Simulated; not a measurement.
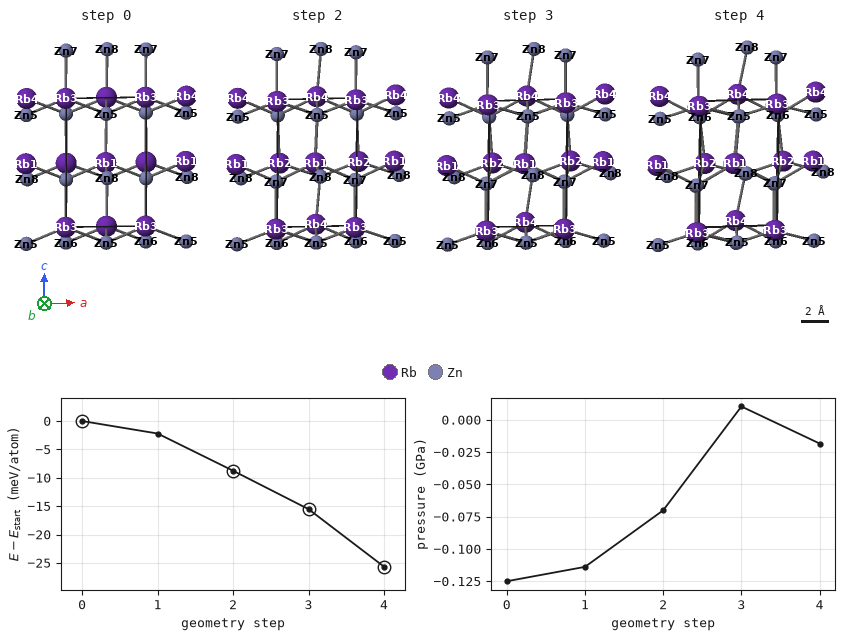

Frames of a relaxation of solid RbZn (built on the zinc blende_216 type) (coarse preliminary run), marked on the history of the run. The picture is a ball-and-stick view of the cell of the calculation, seen along the b axis.

Computed with DFT PBE, scalar-relativistic, plane waves, PAW.

Input
```yaml
crystal:
  lattice:
    - [4.2640027355, 4.239893962, -0.0539798407]
    - [3.9925215658, -4.0763724735, 8.3032080301]
    - [4.2698651966, -4.1377967417, -8.4725919796]
  atoms:
    - { symbol: Rb, position: [0.4944199679, 0.9961636676, 0.4973251484] }
    - { symbol: Rb, position: [-0.0002701363, 0.5000819188, 0.4965487543] }
    - { symbol: Rb, position: [-0.0064314385, -0.0097654879, 0.9998665052] }
    - { symbol: Rb, position: [0.504007191, 0.5031396874, 0.0031148735] }
    - { symbol: Zn, position: [0.500684061, 0.1338650682, 0.8753156835] }
    - { symbol: Zn, position: [-0.0034077072, 0.6236191825, 0.8805907376] }
    - { symbol: Zn, position: [-0.0015334549, 0.1277822069, 0.3707419577] }
    - { symbol: Zn, position: [0.5125315169, 0.6251137566, 0.3764963398] }
basis:
  ecutwfc: 420
kpoints:
  mp_grid: { grid: [4, 4, 4] }
hamiltonian:
  xc: pbe
scf:
  occupations: { method: gaussian, width: 0.1 }
output:
  forces: true
  stress: true
  eigenvalues: true
relax:
  adjacent_minimum: "off"
  f_tol: 0.015
  max_steps: 120
  cell: { stress_tol: 0.15 }
```

Run as
```bash
dft run input.yaml --threads 1 --pin off --max-ram 2560MiB --backend cpu --events-out ev --progress --plain --runs-dir out
```

> What happens along the run?

The run was cut off at its time limit before the relaxation converged, so the last structure is only a point on the way. Zn8 moves most relative to the cell: 0.59 Å roughly along [3 1 2]. By element the largest moves are Zn 0.59 Å, Rb 0.46 Å. The volume changes by −8.1 %, with a 6.013 → 5.876 Å (−2.3 %), b 10.075 → 9.692 Å (−3.8 %), c 10.351 → 10.130 Å (−2.1 %), β 89.0° → 87.2°, γ 90.7° → 91.7°. Some distances before and after: Rb3–Zn6 3.461 → 3.682 Å, Rb3–Zn5 3.753 → 3.534 Å, Rb2–Zn6 3.727 → 3.519 Å, Rb3–Zn5 (another image) 3.757 → 3.565 Å. Bond angles that change, for instance: Rb1–Zn7–Rb2 109.8° → 89.0°, Zn6–Rb4–Zn8 111.1° → 131.5°, Rb1–Zn8–Rb2 111.4° → 129.2°. The space group stays P1 (No. 1). The energy falls by 25.7 meV per atom in 4 geometry steps. The largest force component goes from 0.12 to 0.12 eV/Å. Pressure: −0.12 GPa at the start and −0.02 GPa at the end. From step 0 to 2: Zn8 moves most (0.21 Å), volume −3.4 %, energy −8.8 meV per atom. From step 2 to 3: Zn8 moves most (0.20 Å), volume −3.7 %, energy −6.8 meV per atom. From step 3 to 4: Zn8 moves most (0.19 Å), volume −1.2 %, energy −10.1 meV per atom.

The PBE cell relaxation behind this (8 atoms in its input) was stopped at its time limit after 9.2 min of wall time on one thread of Intel Xeon Platinum 8488C (Sapphire Rapids), with a peak memory of 1.1 GiB. The host was shared with other jobs. The program was a development build.
